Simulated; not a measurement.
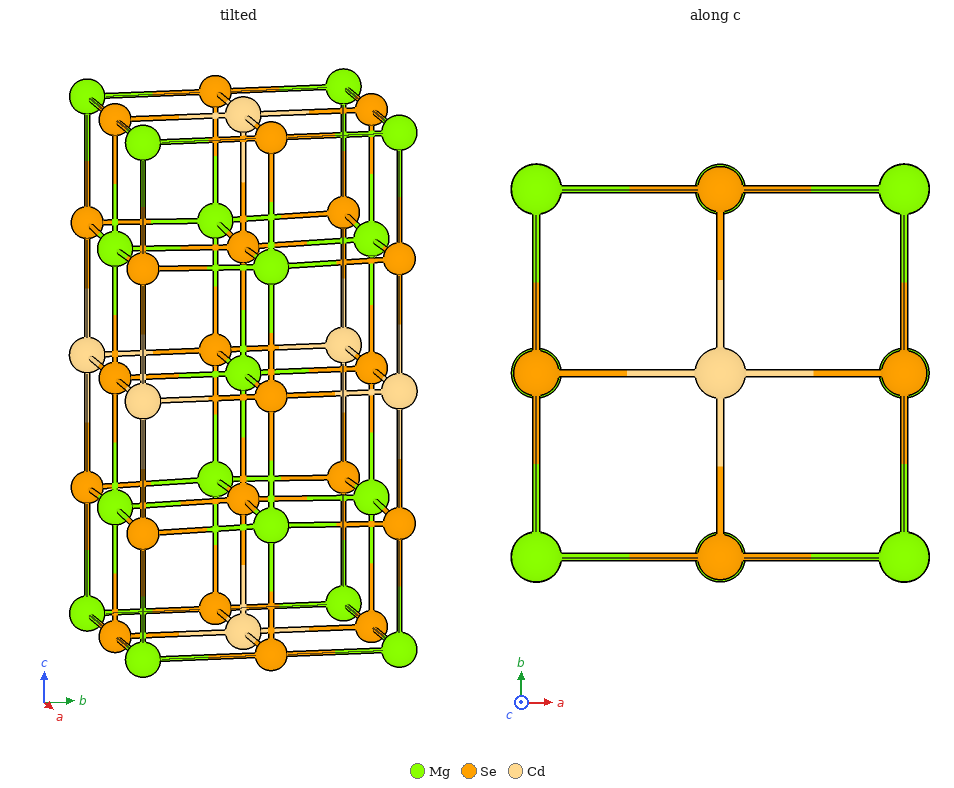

Crystal structure, ball-and-stick style, seen slightly off an axis and along the c axis. The conventional unit cell is drawn as a box.

Mg3CdSe4, space group I4/mmm (No. 139), a = 5.536 Å, b = 5.536 Å, c = 11.091 Å, α = 90.00°, β = 90.00°, γ = 90.00°. The initial geometry was a structure type filled with these elements by a generator (whether the compound takes this form wasn't checked). Earlier steps of the study, as a rule a relaxation of our own, may have changed the cell and positions, so they can lie some per cent off the listed ones. The program was used for an electronic-structure calculation on it.

This one geometry was computed with an electronic-structure code (DFT, plane waves, PAW) at five levels of theory: PBE, PBE with spin-orbit coupling, PBE0, HSE06 and r2SCAN. It was relaxed beforehand with r2SCAN.

**Which level gives the highest pressure at this volume, and what does that say about its equilibrium volume?**

Highest: PBE (1.3 GPa) and PBE with spin-orbit coupling (1.3 GPa), which points to the largest equilibrium volume. Lowest, with the smallest volume: PBE0 (-0.2 GPa), HSE06 (-0.2 GPa) and r2SCAN (0.0 GPa). Levels within 0.5 GPa of each other can't be told apart.

**How does the band gap change with the level of theory?**

PBE with spin-orbit coupling: a gap of 0.28 eV, indirect; PBE: a gap of 0.29 eV, indirect; r2SCAN: a gap of 0.80 eV, indirect; HSE06: a gap of 1.10 eV, indirect; PBE0: a gap of 1.75 eV, indirect.

**Collect the results in a table.**

| level | cutoff (eV) | k-mesh of the run's cell | gap (eV) | pressure (GPa) |
| --- | --- | --- | --- | --- |
| PBE | 420 | 6×6×6 | 0.29 | 1.3 |
| PBE with spin-orbit coupling | 420 | 6×6×6 | 0.28 | 1.3 |
| PBE0 | 420 | 4×4×4 | 1.75 | -0.2 |
| HSE06 | 420 | 4×4×4 | 1.10 | -0.2 |
| r2SCAN | 500 | 6×6×6 | 0.80 | 0.0 |

Gaps are taken on the k-mesh, the band path or extra points of each run.

Time and hardware: 5 timed runs behind this (inputs of 8 atoms) needed 8.1 to 83 s of wall time each (median 17 s), on 2 threads of AMD EPYC 7R13 (Zen 3), plus one NVIDIA H100 GPU for 3 of the runs. Among them: PBE band structure, 12 s on 2 threads; r2SCAN single point, 17 s on 2 threads; PBE0 single point, 75 s on one NVIDIA H100 GPU, with 2 threads; HSE06 single point, 83 s on one NVIDIA H100 GPU, with 2 threads. The times give a sense of scale, and aren't a controlled comparison. The hosts were shared, so the times are rough. The program was a development build.
